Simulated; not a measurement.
# A breaking trace: C4, between Ag (111) faces with pyramids

Aim: conductance and force as the electrodes are drawn apart.

Program: an electronic-structure code. Level of theory: DFT PBE, plane waves, PAW; relaxation of a junction, electrodes held but for their tips, in the first sound run; inputs show where later runs differ. Results are calculated unless marked as measured.

## Step 1: The structure

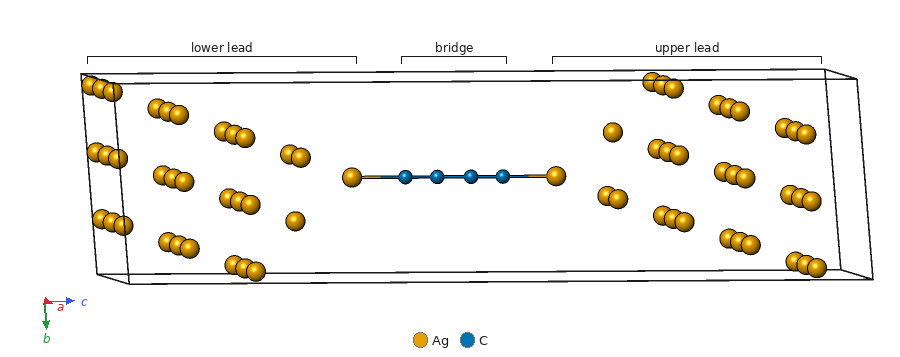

The starting structure, seen from the side, with the c axis across the page (silver orange, carbon blue).

The cell holds 66 atoms: 62 Ag and 4 C. Its edges and angles: a = 8.803 Å, b = 8.803 Å, c = 29.258 Å, α = 90.0°, β = 90.0°, γ = 60.0°. Electrodes: Ag (111) 3x3 face with a four-atom pyramid; the apex atoms were set 8.029 Å apart. Regions: lower lead, 31 atoms (31 Ag); bridge, 4 atoms (4 C); upper lead, 31 atoms (31 Ag). The structure is stacked along c, and the current runs across the ab planes.

## Step 2: Relaxing the junction, displacement 0 Å

The bridge and the electrodes' tips relax, while 54 atoms stay at the lead's spacing, so that the ends still repeat as a lead.

input.yaml reads:

```yaml
crystal:
  lattice:
    - [8.8034794258, 0.0, 0.0]
    - [4.4017397129, 7.6240368244, 0.0]
    - [0.0, 0.0, 29.2575920478]
  atoms:
    - { symbol: Ag, position: [0.722222222, 0.722222222, 0.0] }
    - { symbol: Ag, position: [0.722222222, 0.055555556, 0.0] }
    - { symbol: Ag, position: [0.722222222, 0.388888889, 0.0] }
    - { symbol: Ag, position: [0.055555556, 0.722222222, 0.0] }
    - { symbol: Ag, position: [0.055555556, 0.055555556, 0.0] }
    - { symbol: Ag, position: [0.055555556, 0.388888889, 0.0] }
    - { symbol: Ag, position: [0.388888889, 0.722222222, 0.0] }
    - { symbol: Ag, position: [0.388888889, 0.055555556, 0.0] }
    - { symbol: Ag, position: [0.388888889, 0.388888889, 0.0] }
    - { symbol: Ag, position: [0.833333333, 0.833333333, 0.081893398] }
    - { symbol: Ag, position: [0.833333333, 0.166666667, 0.081893398] }
    - { symbol: Ag, position: [0.833333333, 0.5, 0.081893398] }
    - { symbol: Ag, position: [0.166666667, 0.833333333, 0.081893398] }
    - { symbol: Ag, position: [0.166666667, 0.166666667, 0.081893398] }
    - { symbol: Ag, position: [0.166666667, 0.5, 0.081893398] }
    - { symbol: Ag, position: [0.5, 0.833333333, 0.081893398] }
    - { symbol: Ag, position: [0.5, 0.166666667, 0.081893398] }
    - { symbol: Ag, position: [0.5, 0.5, 0.081893398] }
    - { symbol: Ag, position: [0.944444444, 0.944444444, 0.163786795] }
    - { symbol: Ag, position: [0.944444444, 0.277777778, 0.163786795] }
    - { symbol: Ag, position: [0.944444444, 0.611111111, 0.163786795] }
    - { symbol: Ag, position: [0.277777778, 0.944444444, 0.163786795] }
    - { symbol: Ag, position: [0.277777778, 0.277777778, 0.163786795] }
    - { symbol: Ag, position: [0.277777778, 0.611111111, 0.163786795] }
    - { symbol: Ag, position: [0.611111111, 0.944444444, 0.163786795] }
    - { symbol: Ag, position: [0.611111111, 0.277777778, 0.163786795] }
    - { symbol: Ag, position: [0.611111111, 0.611111111, 0.163786795] }
    - { symbol: Ag, position: [0.388888889, 0.388888889, 0.245680193] }
    - { symbol: Ag, position: [0.722222222, 0.388888889, 0.245680193] }
    - { symbol: Ag, position: [0.388888889, 0.722222222, 0.245680193] }
    - { symbol: Ag, position: [0.5, 0.5, 0.321841052] }
    - { symbol: C, position: [0.5, 0.5, 0.393600205] }
    - { symbol: C, position: [0.5, 0.5, 0.436324158] }
    - { symbol: C, position: [0.5, 0.5, 0.481782444] }
    - { symbol: C, position: [0.5, 0.5, 0.524506398] }
    - { symbol: Ag, position: [0.5, 0.5, 0.59626555] }
    - { symbol: Ag, position: [0.611111111, 0.611111111, 0.67242641] }
    - { symbol: Ag, position: [0.277777778, 0.611111111, 0.67242641] }
    - { symbol: Ag, position: [0.611111111, 0.277777778, 0.67242641] }
    - { symbol: Ag, position: [0.388888889, 0.388888889, 0.754319807] }
    - { symbol: Ag, position: [0.388888889, 0.722222222, 0.754319807] }
    - { symbol: Ag, position: [0.388888889, 0.055555556, 0.754319807] }
    - { symbol: Ag, position: [0.722222222, 0.388888889, 0.754319807] }
    - { symbol: Ag, position: [0.722222222, 0.722222222, 0.754319807] }
    - { symbol: Ag, position: [0.722222222, 0.055555556, 0.754319807] }
    - { symbol: Ag, position: [0.055555556, 0.388888889, 0.754319807] }
    - { symbol: Ag, position: [0.055555556, 0.722222222, 0.754319807] }
    - { symbol: Ag, position: [0.055555556, 0.055555556, 0.754319807] }
    - { symbol: Ag, position: [0.5, 0.5, 0.836213205] }
    - { symbol: Ag, position: [0.5, 0.833333333, 0.836213205] }
    - { symbol: Ag, position: [0.5, 0.166666667, 0.836213205] }
    - { symbol: Ag, position: [0.833333333, 0.5, 0.836213205] }
    - { symbol: Ag, position: [0.833333333, 0.833333333, 0.836213205] }
    - { symbol: Ag, position: [0.833333333, 0.166666667, 0.836213205] }
    - { symbol: Ag, position: [0.166666667, 0.5, 0.836213205] }
    - { symbol: Ag, position: [0.166666667, 0.833333333, 0.836213205] }
    - { symbol: Ag, position: [0.166666667, 0.166666667, 0.836213205] }
    - { symbol: Ag, position: [0.611111111, 0.611111111, 0.918106602] }
    - { symbol: Ag, position: [0.611111111, 0.944444444, 0.918106602] }
    - { symbol: Ag, position: [0.611111111, 0.277777778, 0.918106602] }
    - { symbol: Ag, position: [0.944444444, 0.611111111, 0.918106602] }
    - { symbol: Ag, position: [0.944444444, 0.944444444, 0.918106602] }
    - { symbol: Ag, position: [0.944444444, 0.277777778, 0.918106602] }
    - { symbol: Ag, position: [0.277777778, 0.611111111, 0.918106602] }
    - { symbol: Ag, position: [0.277777778, 0.944444444, 0.918106602] }
    - { symbol: Ag, position: [0.277777778, 0.277777778, 0.918106602] }
kpoints:
  mp_grid: { grid: [2, 2, 1] }
scf:
  occupations: { method: fermi_dirac, width: 0.1 }
hamiltonian:
  xc: pbe
relax:
  constraints:
    - { sites: [0, 1, 2, 3, 4, 5, 6, 7, 8, 9, 10, 11, 12, 13, 14, 15, 16, 17, 18, 19, 20, 21, 22, 23, 24, 25, 26, 39, 40, 41, 42, 43, 44, 45, 46, 47, 48, 49, 50, 51, 52, 53, 54, 55, 56, 57, 58, 59, 60, 61, 62, 63, 64, 65] }
  f_tol: 0.05
  max_steps: 45
```

Started as:

```
$ dft run input.yaml --threads 16 --pin off --max-ram 61440MiB --backend cuda --events-out ev --progress --plain --runs-dir out --max-vram 78GiB
```

Numbers of over 12 decimals in the logs are rounded to 6 here.

What it wrote:

```text
Engine: dft, aarch64-unknown-linux-gnu
Pseudopotentials: kind: paw
Pseudopotential: Ag, paw, valence charge 19, recommended cutoff 420 eV (normal), Ag.paw
Pseudopotential: C, paw, valence charge 4, recommended cutoff 420 eV (normal), C.paw
Functional definition: PBE
  parameter kappa = 0.804
  parameter beta = 0.066725
  exchange = pbe_x(kappa = kappa, mu = beta*pi^2/3)
  correlation = pbe_c(beta = beta)
[...]
Crystal: 66 atoms, lattice volume = 1963.713 Å³
Basis set: ecut = 420 eV, 38335 PW (Γ), exchange–correlation on 120×120×400 points (8 copies of the dense FFT grid, shifted against one another)
Bands: 717, of which v1, the nominal top of the filled ones, is band 597 counted from 1 (596 counted from 0)
Symmetry: 12 space group operations
Space group: P-3m1 (ITA 164), of the structure as read, at distance tolerance 1.3e-4 Å
k-points: 2 of 4
Non-local potential: Ag, projectors of the file, l = 0: 3, l = 1: 2, l = 2: 2, l = 3: 1
Non-local potential: C, projectors of the file, l = 0: 2, l = 1: 2, l = 2: 1
PAW form: soft (Blöchl's): semilocal exchange-correlation on the pseudo side does not see the compensation charge
PAW one-centre angular grid: Ag, 590 points (default); XC on 64 Gauss nodes
PAW one-centre angular grid: C, 110 points (default); XC on 64 Gauss nodes
Initial density: superposition of atomic densities (neutral atoms: chi_scale 0, normalization atom), corrected by the library's trained network
Initial wavefunctions: pseudopotential atomic-orbital guess
[...]
Functional: x = pbe(κ = 0.804, μ = 0.219515), c = pbe(β = 0.066725)
SCF iter   1: F=—  HF=-471601.578853 eV  |F-HF|=—  |Δ(HF+E_count)|=         —  Δρ=4.62e-3  dr2=3.28e0  ethr=1.77e-3  ⟨swp⟩=5.0  Hψ=4964  notcnv=0  defer=179
preconditioner: auto → LDOS  [metal: Δε(μ)=0.035 eV  Ē_g=9.270 eV  σ=0.100 eV  W_gap=0.09  n_scr=538 (ndim 8)  ℏωp=22.1 eV  f_vac=0.383  D(μ)=24.16/eV (n_scr^D=108)  β→1.0]
SCF iter   2: F=—  HF=-471608.218317 eV  |F-HF|=—  |Δ(HF+E_count)|=    6.64e0  Δρ=2.39e-2  dr2=1.28e2  ethr=2.75e-4  ⟨swp⟩=3.0  Hψ=2468  notcnv=0  defer=179  recentre
[...]
SCF iter  10: F=-471600.920258 eV  HF=-471600.920309 eV  |F-HF|=5.09e-5  |Δ(HF+E_count)|=   1.76e-6  Δρ=1.41e-5  dr2=5.27e-5  ethr=1.06e-9  ⟨swp⟩=3.0  Hψ=3337  notcnv=0
SCF 1 converged in 10 iterations: F = -471600.920258 eV  dr2 = 5.27e-5
  greatest PAW one-centre occupation: 1.000 electrons in one spin orbital (limit 2), on the Ag atom at site 35 (counted from 0), in its partial waves of l = 0
relax step   1: F+E_penalty+E_count = -471600.92025805 eV  Δ(F+E_penalty+E_count) = +0.000e0 eV  max|allowed force component| = 1.098e0 eV/Å  Δτ_max = 0.0000 Å  (10 SCF iters, dr2 threshold 6.25e-5 eV, accepted)
[...]
iter 1 solved again at ethr=1.09e-5 eV; its pass at ethr=3.10e-3 eV (dr2=1.30e-1 eV) is discarded
SCF iter   1: F=—  HF=-471601.093835 eV  |F-HF|=—  |Δ(HF+E_count)|=         —  Δρ=2.04e-3  dr2=1.00e-1  ethr=1.09e-5  ⟨swp⟩=2.0  Hψ=4931  notcnv=0  defer=179
preconditioner: auto → LDOS  [metal: Δε(μ)=0.056 eV  Ē_g=9.387 eV  σ=0.100 eV  W_gap=0.14  n_scr=538 (ndim 8)  ℏωp=22.1 eV  f_vac=0.386  D(μ)=25.74/eV (n_scr^D=122)  β→1.0]
SCF iter   2: F=—  HF=-471601.111995 eV  |F-HF|=—  |Δ(HF+E_count)|=   1.82e-2  Δρ=2.34e-3  dr2=1.02e-1  ethr=8.38e-6  ⟨swp⟩=3.0  Hψ=3039  notcnv=0  defer=179
[...]
SCF iter   5: F=-471601.091728 eV  HF=-471601.091732 eV  |F-HF|=3.75e-6  |Δ(HF+E_count)|=   4.83e-5  Δρ=3.82e-5  dr2=2.71e-5  ethr=6.31e-9  ⟨swp⟩=3.0  Hψ=5167  notcnv=0
SCF 2 converged in 5 iterations: F = -471601.091728 eV  dr2 = 2.71e-5
relax step   2: F+E_penalty+E_count = -471601.09172809 eV  Δ(F+E_penalty+E_count) = -1.715e-1 eV  max|allowed force component| = 4.539e-1 eV/Å  Δτ_max = 0.1320 Å  (5 SCF iters, dr2 threshold 7.53e-5 eV, accepted)
[...]
SCF iter   1: F=—  HF=-471601.091101 eV  |F-HF|=—  |Δ(HF+E_count)|=         —  Δρ=5.99e-4  dr2=1.02e-2  ethr=4.75e-6  ⟨swp⟩=5.5  Hψ=3261  notcnv=0  defer=179
[...]
SCF iter   5: F=-471601.108804 eV  HF=-471601.108805 eV  |F-HF|=3.71e-7  |Δ(HF+E_count)|=   4.98e-6  Δρ=1.31e-5  dr2=3.28e-6  ethr=1.08e-9  ⟨swp⟩=4.5  Hψ=4432  notcnv=0
SCF 3 converged in 5 iterations: F = -471601.108804 eV  dr2 = 3.28e-6
relax step   3: F+E_penalty+E_count = -471601.10880442 eV  Δ(F+E_penalty+E_count) = -1.708e-2 eV  max|allowed force component| = 1.705e-1 eV/Å  Δτ_max = 0.0305 Å  (5 SCF iters, dr2 threshold 1.29e-5 eV, accepted)
[...]
relax step   4: F+E_penalty+E_count = -471601.10924279 eV  Δ(F+E_penalty+E_count) = -4.384e-4 eV  max|allowed force component| = 2.327e-2 eV/Å  Δτ_max = 0.0029 Å  (5 SCF iters, dr2 threshold 4.10e-6 eV, accepted)
[...]
SCF 5 converged in 2 iterations: F = -471601.109243 eV  dr2 = 8.56e-8
relax step   5: F+E_penalty+E_count = -471601.10924290 eV  Δ(F+E_penalty+E_count) = -1.068e-7 eV  max|allowed force component| = 2.127e-2 eV/Å  Δτ_max = 0.0000 Å  (2 SCF iters, accepted)
SCF converged after 2 iterations
[...]
- { symbol: Ag, position: [0.388888889, 0.388889, 1.9696967604933911e-10] }
    - { symbol: Ag, position: [0.833333, 0.833333, 0.081893] }
    - { symbol: Ag, position: [0.833333, 0.166666667, 0.081893] }
    - { symbol: Ag, position: [0.833333, 0.500000, 0.081893] }
    - { symbol: Ag, position: [0.166667, 0.833333, 0.081893] }
    - { symbol: Ag, position: [0.166667, 0.166667, 0.081893] }
    - { symbol: Ag, position: [0.166667, 0.500000, 0.081893] }
    - { symbol: Ag, position: [0.500000, 0.833333, 0.081893] }
    - { symbol: Ag, position: [0.500000, 0.166666667, 0.081893] }
    - { symbol: Ag, position: [0.500000, 0.500000, 0.081893] }
    - { symbol: Ag, position: [0.944444, 0.944444, 0.163787] }
    - { symbol: Ag, position: [0.944444, 0.277778, 0.163787] }
    - { symbol: Ag, position: [0.944444, 0.611111, 0.163787] }
    - { symbol: Ag, position: [0.277778, 0.944444, 0.163787] }
    - { symbol: Ag, position: [0.277777778, 0.277778, 0.163787] }
    - { symbol: Ag, position: [0.277777778, 0.611111, 0.163787] }
    - { symbol: Ag, position: [0.611111, 0.944444, 0.163787] }
    - { symbol: Ag, position: [0.611111111, 0.277778, 0.163787] }
    - { symbol: Ag, position: [0.611111, 0.611111, 0.163787] }
    - { symbol: Ag, position: [0.392234, 0.392234, 0.242592] }
    - { symbol: Ag, position: [0.715532, 0.392234, 0.242592] }
    - { symbol: Ag, position: [0.392234, 0.715532, 0.242592] }
    - { symbol: Ag, position: [0.500000, 0.500000, 0.322901] }
    - { symbol: C, position: [0.500000, 0.500000, 0.393142] }
    - { symbol: C, position: [0.500000, 0.500000, 0.435892] }
    - { symbol: C, position: [0.500000, 0.500000, 0.482214] }
    - { symbol: C, position: [0.500000, 0.500000, 0.524964] }
    - { symbol: Ag, position: [0.500000, 0.500000, 0.595206] }
    - { symbol: Ag, position: [0.607766, 0.607766, 0.675514] }
    - { symbol: Ag, position: [0.284468, 0.607766, 0.675514] }
    - { symbol: Ag, position: [0.607766, 0.284468, 0.675514] }
    - { symbol: Ag, position: [0.388888889, 0.388889, 0.754320] }
    - { symbol: Ag, position: [0.388889, 0.722222, 0.754320] }
    - { symbol: Ag, position: [0.388889, 0.055556, 0.754320] }
    - { symbol: Ag, position: [0.722222, 0.388889, 0.754320] }
    - { symbol: Ag, position: [0.722222, 0.722222, 0.754320] }
    - { symbol: Ag, position: [0.722222222, 0.055556, 0.754320] }
    - { symbol: Ag, position: [0.055556, 0.388889, 0.754320] }
    - { symbol: Ag, position: [0.055556, 0.722222, 0.754320] }
    - { symbol: Ag, position: [0.055556, 0.055556, 0.754320] }
    - { symbol: Ag, position: [0.500000, 0.500000, 0.836213] }
    - { symbol: Ag, position: [0.500000, 0.833333, 0.836213] }
    - { symbol: Ag, position: [0.500000, 0.166666667, 0.836213] }
    - { symbol: Ag, position: [0.833333, 0.500000, 0.836213] }
    - { symbol: Ag, position: [0.833333, 0.833333, 0.836213] }
    - { symbol: Ag, position: [0.833333, 0.166666667, 0.836213] }
    - { symbol: Ag, position: [0.166667, 0.500000, 0.836213] }
    - { symbol: Ag, position: [0.166667, 0.833333, 0.836213] }
    - { symbol: Ag, position: [0.166667, 0.166667, 0.836213] }
    - { symbol: Ag, position: [0.611111, 0.611111, 0.918107] }
    - { symbol: Ag, position: [0.611111, 0.944444, 0.918107] }
    - { symbol: Ag, position: [0.611111111, 0.277778, 0.918107] }
    - { symbol: Ag, position: [0.944444, 0.611111, 0.918107] }
    - { symbol: Ag, position: [0.944444, 0.944444, 0.918107] }
    - { symbol: Ag, position: [0.944444, 0.277778, 0.918107] }
    - { symbol: Ag, position: [0.277777778, 0.611111, 0.918107] }
    - { symbol: Ag, position: [0.277778, 0.944444, 0.918107] }
    - { symbol: Ag, position: [0.277777778, 0.277778, 0.918107] }
```

Wall time 5 s (1 × NVIDIA GB200 with 16 threads of Arm Neoverse V2, shared host); peak memory 1.6 GiB.

The steps of the relaxation:

```
step  energy less that of the first step (eV)  largest force component (eV/Å)
   1                                   0.0000                          1.0976
   2                                  -0.1715                          0.4539
   3                                  -0.1885                          0.1704
   4                                  -0.1890                          0.0233
   5                                  -0.1890                          0.0213
```

The run keeps the 12 symmetry operations that it works with, so distortions that break them were not tested.

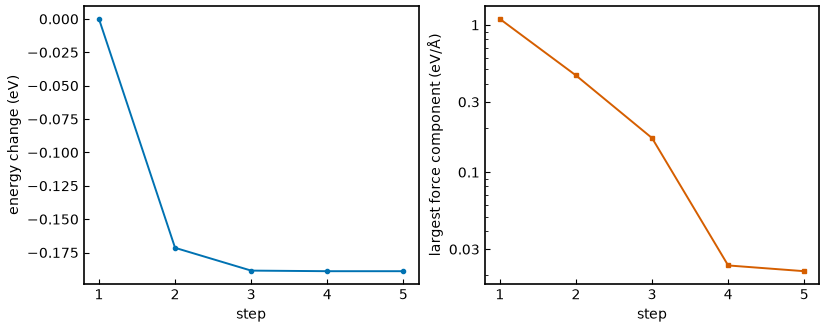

Energy and largest force along the relaxation.

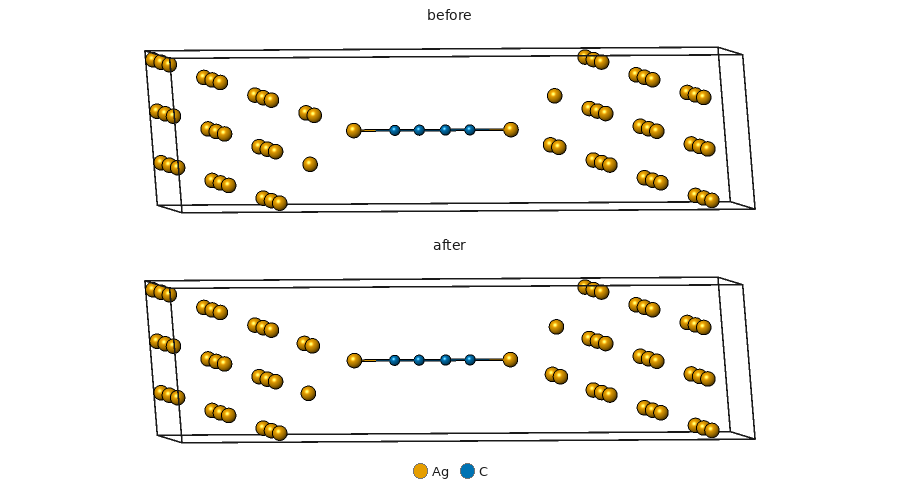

The structure before and after the relaxation, drawn at the same scale.

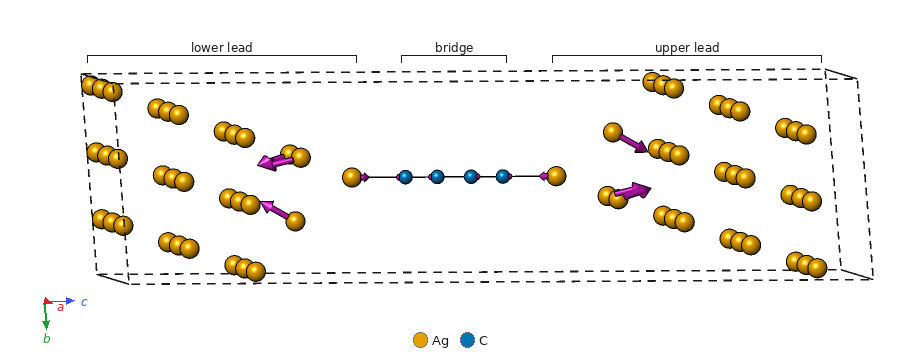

Displacements in the relaxation, exaggerated; the longest in the cell stands for 0.10 Å.

The atoms that moved most (Å):

```
atom      dx      dy      dz  length
Ag29  -0.044   0.026  -0.090   0.104
Ag28   0.044   0.026  -0.090   0.104
Ag30   0.000  -0.051  -0.090   0.104
Ag37  -0.044  -0.026   0.090   0.104
Ag39   0.000   0.051   0.090   0.104
Ag38   0.044  -0.026   0.090   0.104
Ag31   0.000   0.000   0.031   0.031
Ag36   0.000   0.000  -0.031   0.031
```

Numbers from this step:

| Property | Result |
| --- | --- |
| energy at zero smearing | -471600.6808 eV |

The largest force component on a free atom ends at 0.021 eV/Å, under the limit of 0.05. The apex atoms end 7.97 Å apart, and their nearest bridge atoms lie at 2.06 Å (Ag–C) and 2.06 Å (Ag–C).

(Part 1 of 5 ends here.)

[Logs are printed without paths, hosts, clocks, repeated set-up lines and the standing remarks that a program may print on its own settings, such as how far it seeks lower states.]

[Hosts, paths, dates, database ids (printed as entryN), source tags and the programs' standing remarks are cut or masked in the printed files.]
